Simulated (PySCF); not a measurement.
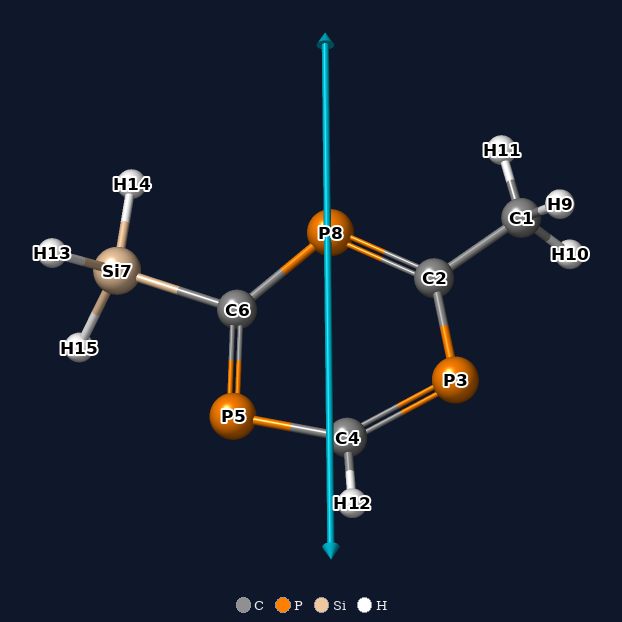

The double arrow shows the direction of the transition dipole to excited singlet state 6 (its length means nothing). The computed structure is the end point of a GFN2-xTB optimisation. No frequency run is at hand to confirm it as a minimum. Method: TDDFT PBE0/def2-SVPD, vertical, gas phase, core orbitals frozen in the response (PySCF 2.14.0).

### How is the transition polarised?

Nearly parallel to the P5–C6 bond.

### Where does the transition lie, and how strong is it?

4.15 eV (299 nm), oscillator strength 0.030, of mixed character, with the largest part HOMO−1 → LUMO+1 (weight 0.34); transition dipole 1.38 D.

The geometry is semi-empirical. Around P, Si such bond lengths and angles can be off by a tenth of an ångström or more and by several degrees, and values that hang on the shape move with them.

Cost: the TDDFT PBE0/def2-SVPD run behind this (15 atoms in its input) took 46 s on one thread of Arm Neoverse V1, with a peak memory of 0.94 GiB. The host was shared with other jobs, which can slow a run.
